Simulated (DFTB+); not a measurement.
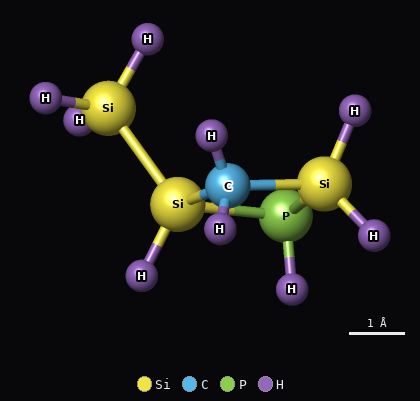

Figure 1. The input geometry (ball-and-stick view, seen at a tilt). Bond lengths as drawn: C–H 1.09 Å, C–Si 1.92 to 1.93 Å, H–P 1.38 Å, H–Si 1.46 to 1.48 Å, P–Si 2.26 to 2.29 Å and Si–Si 2.32 Å.

# Run report: CH9PSi3, geometry relaxation (part 1 of 2)

- system: CH9PSi3
- method: GFN1-xTB, R-SCC, dispersion built in (DFTB+ 25.1)

The geometry comes from this level: GFN2-xTB.

**The input (dftb_in.hsd)**
```
Geometry = GenFormat {
  14 C
  Si C P H
     1  1     -1.402740      2.061540     -0.383770
     2  1     -0.415000      0.307830      0.761480
     3  2      1.390590     -0.099960      0.202370
     4  1      1.010480     -1.793800     -0.612950
     5  3     -1.144610     -1.739080      0.053560
     6  4     -2.822490      2.223290     -0.070690
     7  4     -1.286410      1.939150     -1.838720
     8  4     -0.741150      3.315500     -0.013730
     9  4     -0.455970      0.366640      2.235560
    10  4      2.082110     -0.189130      1.038650
    11  4      1.823220      0.630650     -0.478430
    12  4      1.791180     -2.906570     -0.074620
    13  4      1.078440     -1.743790     -2.072610
    14  4     -0.907640     -2.372260      1.253890
}

Driver = gDIIS {
  MovedAtoms = 1:-1
  MaxForceComponent = 0.001
  MaxSteps = 100
  AppendGeometries = Yes
}

Hamiltonian = xTB {
  Method = "GFN1-xTB"
  Charge = 0
}

Analysis {
  PrintForces = Yes
}

Options {
  WriteResultsTag = Yes
}

ParserOptions {
  ParserVersion = 14
}
```

Hardware: 1 thread of Intel Xeon (Sapphire Rapids), 32 GiB of memory available, shared host.

Launched with:
```bash
dftb+ > run.log
```

**What the program printed**
```
|  DFTB+ development version (commit: a23bfb2)

Reading input file 'dftb_in.hsd'
Parser version: 14

--------------------------------------------------------------------------------
WARNING!
-> This driver is deprecated and will be removed in future versions.
Please use the GeometryOptimisation driver instead.
Path: dftbplusinput/Driver/gDIIS
Line: 20-25 (File: dftb_in.hsd)

Processed input in HSD format written to 'dftb_pin.hsd'

Starting initialization...
--------------------------------------------------------------------------------
OpenMP threads:              1
Chosen random seed:          54012428
Current stacksize:           unlimited
Mode:                        Modified gDIIS relaxation
WARNING!
-> This geometry optimisation method requires force related energies for accurate minimisation.
Self consistent charges:     Yes
SCC-tolerance:                 0.100000E-04
Max. scc iterations:                    100
Shell resolved Hubbard:      Yes
Spin polarisation:           No
Nr. of up electrons:            15.000000
Nr. of down electrons:          15.000000
Periodic boundaries:         No
Electronic solver:           Relatively robust
Mixer:                       Broyden mixer
Mixing parameter:                  0.200000
Nr. of chrg. vec. in memory:            100
Max. SCC-cycles:                        100
Nr. of moved atoms:                      14
Max. nr. of geometry steps:             100
Force tolerance:               0.100000E-02
tblite library version:      0.3.0
-> parametrization:          GFN1-xTB
-> repulsion:                Yes
-> dispersion:               Yes
-> halogen bonding:          Yes
-> electrostatics:           Yes
   -> isotropic:             Yes
   -> anisotropic:           No
   -> third-order:           Yes
Electronic temperature:              0.950045E-03 H      0.258520E-01 eV
Initial charges:             Set automatically (system chrg:   0.000E+00)
Included shells:            Si:  s, p, d
                             C:  s, p
                             P:  s, p, d
                             H:  s, s2
Extra options:
                             Mulliken analysis
Force type                   original

--------------------------------------------------------------------------------

***  Geometry step: 0

 iSCC Total electronic   Diff electronic      SCC error
    1   -0.15247147E+02    0.00000000E+00    0.13871961E+01
    2   -0.15268610E+02   -0.15247147E+02    0.10268970E+01
    3   -0.15270425E+02   -0.21462911E-01    0.22858413E+00
    4   -0.15274180E+02   -0.18153097E-02    0.67729830E-01
    5   -0.15275441E+02   -0.37542181E-02    0.11555318E-01
    6   -0.15275502E+02   -0.12611690E-02    0.54185049E-02
    7   -0.15275518E+02   -0.61053735E-04    0.35975966E-02
    8   -0.15275519E+02   -0.16020202E-04    0.16971614E-02
    9   -0.15275519E+02   -0.97127966E-06    0.65449944E-03
   10   -0.15275519E+02   -0.23692721E-06    0.14135493E-03
   11   -0.15275519E+02   -0.56702280E-07    0.24530426E-04
   12   -0.15275519E+02   -0.11348087E-07    0.13527588E-04
   13   -0.15275519E+02   -0.10176038E-09    0.76432329E-05

Total Energy:                      -15.1402497505 H         -411.9872 eV
Extrapolated to 0K:                -15.1402497505 H         -411.9872 eV
Total Mermin free energy:          -15.1402497505 H         -411.9872 eV
Force related energy:              -15.1402497505 H         -411.9872 eV

Maximal force component:             0.167149E-01
Averaged force norm:                 0.952188E-02

--------------------------------------------------------------------------------

***  Geometry step: 1

 iSCC Total electronic   Diff electronic      SCC error
    1   -0.15275595E+02    0.00000000E+00    0.14853235E-01
    2   -0.15275619E+02   -0.76314490E-04    0.45952669E-02
    3   -0.15275619E+02   -0.23151455E-04    0.32516833E-02
    4   -0.15275619E+02   -0.16612380E-06    0.51893341E-03
    5   -0.15275619E+02   -0.65174905E-08    0.17886777E-03
    6   -0.15275619E+02   -0.38448503E-07    0.66915655E-04
    7   -0.15275619E+02   -0.10889636E-08    0.20772762E-04
    8   -0.15275619E+02   -0.18477309E-09    0.84399393E-05

Total Energy:                      -15.1388025073 H         -411.9478 eV
Extrapolated to 0K:                -15.1388025073 H         -411.9478 eV
Total Mermin free energy:          -15.1388025073 H         -411.9478 eV
Force related energy:              -15.1388025073 H         -411.9478 eV

Maximal force component:             0.193113E-01
Averaged force norm:                 0.112781E-01

--------------------------------------------------------------------------------

***  Geometry step: 2

 iSCC Total electronic   Diff electronic      SCC error
    1   -0.15273897E+02    0.00000000E+00    0.56197314E-01
    2   -0.15274226E+02    0.17220614E-02    0.17500945E-01
    3   -0.15274229E+02   -0.32951009E-03    0.12395758E-01
    4   -0.15274229E+02   -0.24634681E-05    0.21400780E-02
    5   -0.15274229E+02   -0.11367270E-06    0.64567434E-03
    6   -0.15274229E+02   -0.52717351E-06    0.26384564E-03
    7   -0.15274229E+02   -0.18851930E-07    0.95361110E-04
    8   -0.15274229E+02   -0.25572593E-08    0.37644558E-04
    9   -0.15274229E+02   -0.14785506E-09    0.39097873E-05

Total Energy:                      -15.1425620879 H         -412.0501 eV
Extrapolated to 0K:                -15.1425620879 H         -412.0501 eV
Total Mermin free energy:          -15.1425620879 H         -412.0501 eV
Force related energy:              -15.1425620879 H         -412.0501 eV

Maximal force component:             0.106926E-01
Averaged force norm:                 0.720710E-02

--------------------------------------------------------------------------------

***  Geometry step: 3

 iSCC Total electronic   Diff electronic      SCC error
    1   -0.15273722E+02    0.00000000E+00    0.13247551E-01
    2   -0.15273761E+02    0.50712149E-03    0.67261173E-02
    3   -0.15273763E+02   -0.38896490E-04    0.49883432E-02
    4   -0.15273763E+02   -0.16404686E-05    0.91230893E-03
    5   -0.15273763E+02   -0.40006937E-06    0.29497556E-03
    6   -0.15273763E+02   -0.23748647E-06    0.91285914E-04
    7   -0.15273763E+02   -0.76943678E-08    0.33443613E-04
    8   -0.15273763E+02   -0.43694293E-09    0.19262704E-04
    9   -0.15273763E+02   -0.74688700E-10    0.40251679E-05

Total Energy:                      -15.1447121589 H         -412.1086 eV
Extrapolated to 0K:                -15.1447121589 H         -412.1086 eV
Total Mermin free energy:          -15.1447121589 H         -412.1086 eV
Force related energy:              -15.1447121589 H         -412.1086 eV

Maximal force component:             0.779698E-02
Averaged force norm:                 0.564547E-02

--------------------------------------------------------------------------------

***  Geometry step: 4

 iSCC Total electronic   Diff electronic      SCC error
    1   -0.15272403E+02    0.00000000E+00    0.12103610E-01
    2   -0.15272418E+02    0.13601739E-02    0.38024973E-02
    3   -0.15272418E+02   -0.14776059E-04    0.27398925E-02
    4   -0.15272418E+02   -0.17036992E-06    0.59316929E-03
    5   -0.15272418E+02   -0.11587700E-07    0.14219382E-03
    6   -0.15272418E+02   -0.28085292E-07    0.49061494E-04
    7   -0.15272418E+02   -0.14539143E-08    0.15719930E-04
    8   -0.15272418E+02   -0.18352608E-09    0.69629117E-05

Total Energy:                      -15.1446872248 H         -412.1079 eV
Extrapolated to 0K:                -15.1446872248 H         -412.1079 eV
Total Mermin free energy:          -15.1446872248 H         -412.1079 eV
Force related energy:              -15.1446872248 H         -412.1079 eV

Maximal force component:             0.929709E-02
Averaged force norm:                 0.632154E-02

--------------------------------------------------------------------------------

***  Geometry step: 5

 iSCC Total electronic   Diff electronic      SCC error
    1   -0.15272109E+02    0.00000000E+00    0.24499336E-01
    2   -0.15272249E+02    0.30905126E-03    0.14382277E-01
    3   -0.15272256E+02   -0.13951962E-03    0.10559095E-01
    4   -0.15272258E+02   -0.70721808E-05    0.18417754E-02
    5   -0.15272259E+02   -0.18380146E-05    0.63852389E-03
    6   -0.15272259E+02   -0.96922957E-06    0.24340502E-03
    7   -0.15272259E+02   -0.30946770E-07    0.76765713E-04
    8   -0.15272259E+02   -0.30444589E-08    0.47420247E-04
    9   -0.15272259E+02   -0.34653702E-09    0.95217690E-05

Total Energy:                      -15.1472899297 H         -412.1787 eV
Extrapolated to 0K:                -15.1472899297 H         -412.1787 eV
Total Mermin free energy:          -15.1472899297 H         -412.1787 eV
Force related energy:              -15.1472899297 H         -412.1787 eV

Maximal force component:             0.427174E-02
Averaged force norm:                 0.321189E-02

--------------------------------------------------------------------------------

***  Geometry step: 6

 iSCC Total electronic   Diff electronic      SCC error
    1   -0.15273433E+02    0.00000000E+00    0.96258211E-02
    2   -0.15273439E+02   -0.11742380E-02    0.39219542E-02
    3   -0.15273439E+02   -0.60055816E-05    0.25937565E-02
    4   -0.15273439E+02   -0.25250085E-06    0.40862835E-03
    5   -0.15273439E+02   -0.52255906E-08    0.16982142E-03
    6   -0.15273439E+02   -0.34963509E-07    0.54432355E-04
    7   -0.15273439E+02   -0.45136641E-08    0.15625873E-04
    8   -0.15273439E+02   -0.18758151E-09    0.82844825E-05

Total Energy:                      -15.1475882615 H         -412.1868 eV
Extrapolated to 0K:                -15.1475882615 H         -412.1868 eV
Total Mermin free energy:          -15.1475882615 H         -412.1868 eV
Force related energy:              -15.1475882615 H         -412.1868 eV

Maximal force component:             0.326514E-02
Averaged force norm:                 0.246440E-02

--------------------------------------------------------------------------------

***  Geometry step: 7

 iSCC Total electronic   Diff electronic      SCC error
    1   -0.15275206E+02    0.00000000E+00    0.55933263E-02
    2   -0.15275208E+02   -0.17665522E-02    0.27302990E-02
    3   -0.15275209E+02   -0.26592246E-05    0.15958355E-02
    4   -0.15275209E+02   -0.41484575E-06    0.95313300E-03
    5   -0.15275209E+02    0.77869812E-07    0.90541851E-04
    6   -0.15275209E+02   -0.97147142E-07    0.57502082E-04
    7   -0.15275209E+02   -0.16801049E-08    0.14263560E-04
    8   -0.15275209E+02   -0.16600410E-09    0.59540538E-05

Total Energy:                      -15.1479025418 H         -412.1954 eV
Extrapolated to 0K:                -15.1479025418 H         -412.1954 eV
Total Mermin free energy:          -15.1479025418 H         -412.1954 eV
Force related energy:              -15.1479025418 H         -412.1954 eV

Maximal force component:             0.269988E-02
Averaged force norm:                 0.206444E-02

--------------------------------------------------------------------------------

***  Geometry step: 8

 iSCC Total electronic   Diff electronic      SCC error
    1   -0.15277228E+02    0.00000000E+00    0.27046832E-02
    2   -0.15277228E+02   -0.20188153E-02    0.21620054E-02
    3   -0.15277228E+02   -0.57962047E-06    0.86874202E-03
    4   -0.15277228E+02   -0.10393356E-06    0.25252494E-03
    5   -0.15277228E+02   -0.41629679E-07    0.16744388E-03
    6   -0.15277228E+02   -0.67428214E-08    0.61129182E-04
    7   -0.15277228E+02   -0.22639952E-08    0.10285073E-04
    8   -0.15277228E+02   -0.13682921E-09    0.21853317E-05

Total Energy:                      -15.1480888260 H         -412.2005 eV
Extrapolated to 0K:                -15.1480888260 H         -412.2005 eV
Total Mermin free energy:          -15.1480888260 H         -412.2005 eV
Force related energy:              -15.1480888260 H         -412.2005 eV

Maximal force component:             0.254143E-02
Averaged force norm:                 0.160459E-02

--------------------------------------------------------------------------------

***  Geometry step: 9

 iSCC Total electronic   Diff electronic      SCC error
    1   -0.15276632E+02    0.00000000E+00    0.35189741E-02
    2   -0.15276636E+02    0.59614162E-03    0.28016761E-02
    3   -0.15276637E+02   -0.42441636E-05    0.20465141E-02
    4   -0.15276637E+02   -0.42571836E-06    0.49853348E-03
    5   -0.15276637E+02   -0.13825893E-06    0.13064357E-03
    6   -0.15276637E+02   -0.28936812E-07    0.30053840E-04
    7   -0.15276637E+02   -0.18242066E-08    0.11426839E-04
    8   -0.15276637E+02   -0.20034641E-09    0.60608134E-05

Total Energy:                      -15.1481552209 H         -412.2023 eV
Extrapolated to 0K:                -15.1481552209 H         -412.2023 eV
Total Mermin free energy:          -15.1481552209 H         -412.2023 eV
Force related energy:              -15.1481552209 H         -412.2023 eV

Maximal force component:             0.266209E-02
Averaged force norm:                 0.152267E-02

--------------------------------------------------------------------------------

***  Geometry step: 10
```

The DFTB+ run behind this (14 atoms in its input) needed 0.48 s (wall time) on one thread of Intel Xeon Platinum 8488C (Sapphire Rapids). The machine was shared with other jobs, which can slow a run.
